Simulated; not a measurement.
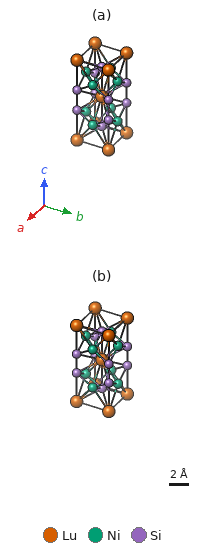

The structure of crystalline LuSi2Ni2 (built on the ThCr2Si2 type) (coarse preliminary run) before (top) and after (bottom) a relaxation, at one scale.

A ball-and-stick model of the conventional cell (2 times the calculation's cell), seen from a free direction. Lengths and directions refer to the drawn axes.

Computed with DFT PBE, scalar-relativistic, plane waves, PAW.

The input:
```yaml
crystal:
  lattice:
    - [-1.9111182112, 1.9111182112, 5.0048590779]
    - [1.9111182112, -1.9111182112, 5.0048590779]
    - [1.9111182112, 1.9111182112, -5.0048590779]
  atoms:
    - { symbol: Lu, position: [0.0, 0.0, 0.0] }
    - { symbol: Ni, position: [0.75, 0.25, 0.5], spin: 0.8 }
    - { symbol: Ni, position: [0.25, 0.75, 0.5], spin: 0.8 }
    - { symbol: Si, position: [0.374, 0.374, 0.0] }
    - { symbol: Si, position: [0.626, 0.626, 0.0] }
basis:
  ecutwfc: 420
  ecutrho_ratio: 4
kpoints:
  mp_grid: { grid: [8, 8, 8] }
hamiltonian:
  xc: pbe
scf:
  occupations: { method: gaussian, width: 0.05 }
output:
  forces: true
  stress: true
  eigenvalues: true
  populations: true
magnetization:
  spin_polarized: true
relax:
  f_tol: 0.03
  max_steps: 60
  cell: { stress_tol: 0.3 }
```

Launched with:
```bash
dft run input.yaml --threads 4 --pin off --max-ram 8192MiB --backend cpu --events-out ev --progress --plain --runs-dir out
```

Summarise the run.

Answer. The largest moves relative to the cell, 0.013 Å, are those of Si4 and Si5. Si4 goes along +c. Lu and Ni stay in place. The volume changes by −0.3 %, with a = b 3.822 → 3.913 Å (+2.4 %), c 10.010 → 9.522 Å (−4.9 %). Near-neighbour distances that change, for instance: Lu1–Si4 3.744 → 3.574 Å, Si4–Si5 2.522 → 2.373 Å, Lu1–Ni2 3.149 → 3.081 Å, Lu1–Si4 (another image) 2.983 → 3.011 Å. The space group stays I4/mmm (No. 139). The energy falls by 0.131 eV per cell of the calculation in 4 accepted moves (5 points after the start). Largest force component: 0.65 eV/Å at the start, 0.0093 eV/Å at the end. Pressure: 0.11 GPa at the start and 0.01 GPa at the end. The SCF was repeated once at an unchanged geometry on a basis and grid sized afresh for the cell, which shifted the energy by 0.2 meV per cell of the calculation at most. The program noted that the starting moments weren't kept.

The PBE cell relaxation behind this (5 atoms in its input) took 64 s of wall time on 4 threads of Arm Neoverse V1, with a peak memory of 0.64 GiB. The host was shared with other jobs. The program was a development build.
